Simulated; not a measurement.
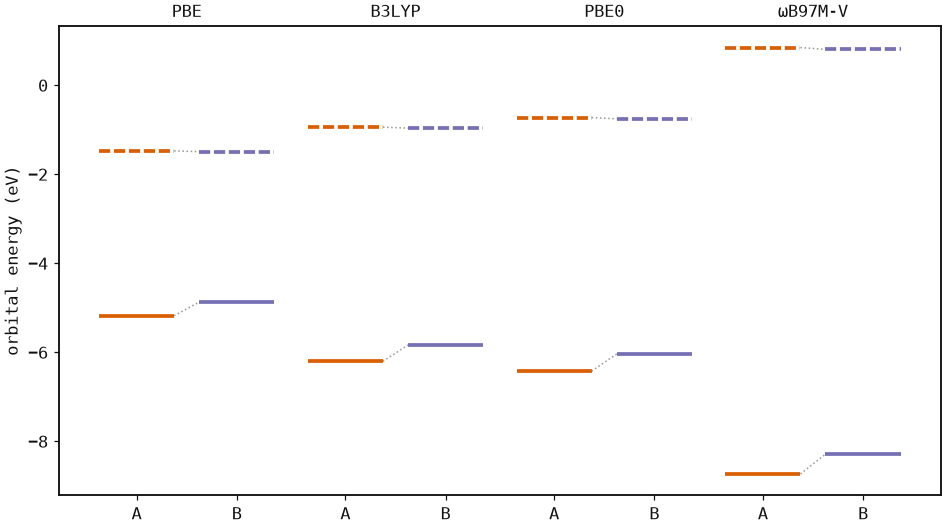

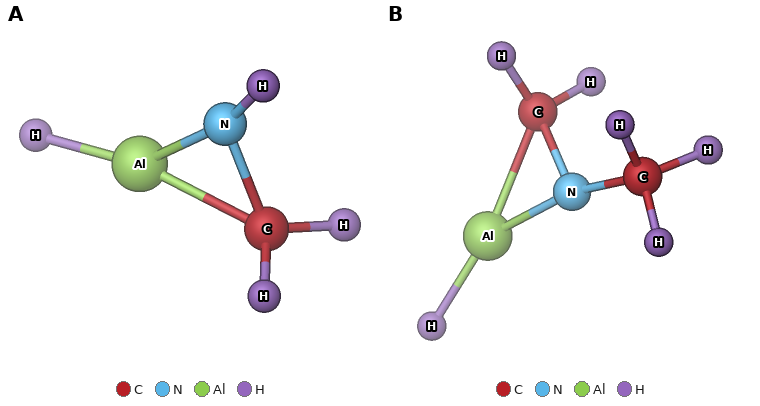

One change: A, CH₄AlN (SMILES [CH2]1[NH][AlH]1), becomes B, C₂H₆AlN (SMILES C[N]1[CH2][AlH]1). H on N is replaced by CH₃. HOMO (solid) and LUMO (dashed) computed in def2-TZVPP at PBE0-D4/def2-TZVP geometries, both minima by their frequencies, gas phase. Empty levels above zero depend strongly on the basis.

What does the change do to HOMO and LUMO?

Answer. PBE: the HOMO rises by 0.31 eV, the LUMO falls by 0.02 eV, and the separation goes from 3.70 to 3.38 eV. B3LYP: the HOMO rises by 0.37 eV, the LUMO falls by 0.02 eV, and the separation goes from 5.26 to 4.87 eV. PBE0: the HOMO rises by 0.39 eV, the LUMO falls by 0.03 eV, and the separation goes from 5.70 to 5.28 eV. ωB97M-V: the HOMO rises by 0.45 eV, the LUMO falls by 0.04 eV, and the separation goes from 9.58 to 9.09 eV.

Do the functionals agree on the effect?

Answer. They agree on the direction for both levels; the HOMO shift lies between 0.31 and 0.45 eV and the LUMO shift between −0.04 and −0.02 eV, while the separations themselves differ by up to 5.9 eV between functionals.
